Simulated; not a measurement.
**Single-point calculation of AlH₂O (charge +1)**

System: AlH₂O, charge +1.
Method: HF/6-31G*, UHF.

The geometry was optimised with HF/6-31G*.

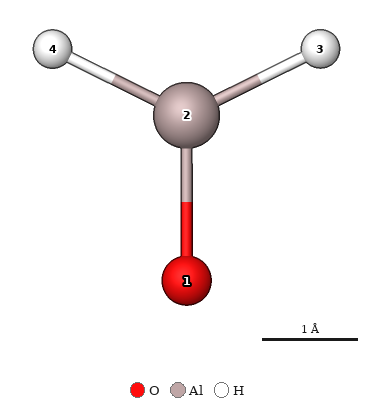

*The structure (ball-and-stick view, seen on its broad side; atoms are numbered from 1 in the order of the input). Sticks mark near contacts.*

Bond lengths as drawn: Al–H 1.57 Å and Al–O 1.74 Å.

**Input**
```yaml
basis:
  gaussian:
    orbitals: "6-31G*"
crystal:
  periodic: [false, false, false]
  atoms:
    - {symbol: O, position_ang: [0.063002, -0.863614, 1.413671]}
    - {symbol: Al, position_ang: [0.011412, 0.028636, -0.078471]}
    - {symbol: H, position_ang: [-1.141549, -0.351098, -1.080138]}
    - {symbol: H, position_ang: [1.122535, 1.125675, -0.275361]}
hamiltonian:
  xc: hf
total_charge: 1
magnetization:
  spin_polarized: true
  initial_magnetization: 0
```

Hardware: 1 thread of Intel Xeon (Granite Rapids), 16 GiB of memory available, shared host.

Run as:
```bash
dft run input.yaml --threads 1 --pin off --max-ram 3480MiB --events-out events.jsonl --progress --plain --runs-dir runs
```

**What the program printed**
```
Functional definition: HF
  name "HF"
  exchange = exact_x
  correlation = 0
354 factors; integrals over basis functions are off by at most 7.6e-4 eV
mean field evaluation 1: about -8610.4465 eV, gradient 6.4e1 eV
mean field evaluation 2: about -8610.4631 eV, gradient 6.4e1 eV
mean field evaluation 4: about -8627.9319 eV, gradient 2.6e1 eV
mean field evaluation 8: about -8637.5500 eV, gradient 2.5e0 eV
mean field evaluation 16: about -8637.9349 eV, gradient 2.1e0 eV
mean field evaluation 32: about -8639.4237 eV, gradient 7.1e-1 eV
mean field evaluation 64: about -8639.4238 eV, gradient 1.4e-2 eV
mean field evaluation 96: about -8639.0407 eV, gradient 4.7e0 eV
mean field evaluation 128: about -8639.4660 eV, gradient 9.0e-2 eV
mean field evaluation 160: about -8638.7553 eV, gradient 4.6e0 eV
mean field evaluation 192: about -8639.4058 eV, gradient 4.1e-1 eV
mean field evaluation 224: about -8636.2189 eV, gradient 1.4e1 eV
mean field evaluation 256: about -8629.7179 eV, gradient 1.4e1 eV
mean field evaluation 288: about -8638.4861 eV, gradient 5.6e-1 eV
mean field evaluation 320: about -8638.0565 eV, gradient 1.3e0 eV
mean field evaluation 352: about -8631.5810 eV, gradient 5.8e0 eV
mean field evaluation 384: about -8639.4623 eV, gradient 1.9e0 eV
mean field evaluation 416: about -8629.8629 eV, gradient 7.7e0 eV
mean field evaluation 448: about -8639.3845 eV, gradient 2.0e0 eV
mean field -8639.50671541 eV, -317.4960157232 hartree, gradient 2.1e-6 eV, S^2 1.073903; 13 other end points of the search recorded, 0 dependent functions left out
reference -8639.50671541 eV, -317.4960157232 hartree; 11, 11 occupied and 27, 27 virtual orbitals, 354 factors
Total energy: -8639.50671541 eV, -317.4960157232 hartree
```

**Results in brief**

```tsv
quantity	value
outcome	converged
total energy	−317.496016 hartree
basis functions	38
⟨S²⟩	1.074
SCF solution under orbital rotations	stable
wall time	0.98 s
peak memory	0.085 GiB
```

**Notes**

⟨S²⟩ is 1.07 against 0.00 for a pure state: the solution is spin-contaminated.
